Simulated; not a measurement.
## SiN2H6 (SMILES NN[SiH3]): the energy, rung by rung

SiN2H6: 9 atoms, total charge 0, spin state singlet. SMILES: `NN[SiH3]`. The shape was relaxed beforehand at B3LYP/def2-SVP. This is one conformer, not always the lowest.

```xyz
9

N    -0.5681    0.9453   -1.2142
N    -0.2470    0.7227    0.1407
Si    0.4159   -0.7484    0.7747
H     0.2567    0.8320   -1.8073
H    -1.2745    0.2790   -1.5336
H    -0.4276    1.5341    0.7219
H     1.7318   -1.0962    0.1475
H    -0.4824   -1.9218    0.5284
H     0.5950   -0.5465    2.2418
```

Quantity: the dissociation energy of the Si3–N2 bond into doublet SiH3 and doublet N2H3 (shapes relaxed at B3LYP/def2-SVP, no zero-point term), in eV. The values are calculated.

| level | kind | program | value (eV) | CPU time (all runs) |
| --- | --- | --- | --- | --- |
| HF/def2-TZVP | Hartree–Fock | unnamed code | 2.51 | 1.2 s |
| PBE/def2-TZVP | GGA | unnamed code | 3.16 | 3 s |
| r2SCAN/def2-TZVP | meta-GGA | unnamed code | 3.14 | 5.2 s |
| B3LYP/def2-TZVP | global hybrid | unnamed code | 3.17 | 3.7 s |
| MP2/def2-TZVP | perturbation theory | unnamed code | 3.67 | 2.2 s |

The values span 2.51 to 3.67 eV. Hartree–Fock misses the correlation of the electron pair that is broken and comes out low. Measured bond enthalpies also hold zero-point and thermal terms, a few tenths of an eV less. Times are those of the runs behind each value, whatever else they computed, on shared processors: orders of magnitude only.

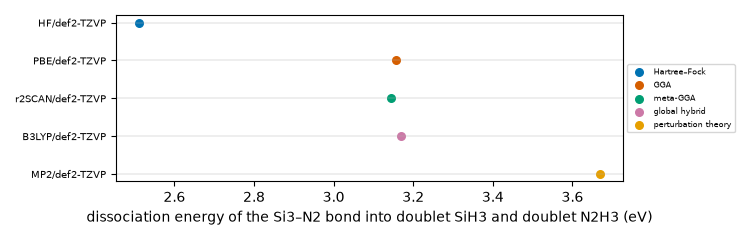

The values of the table, level by level.

Hardware for the timed run behind this: one thread of Intel Xeon Platinum 8488C (Sapphire Rapids). The host was shared, and the program was a development build.
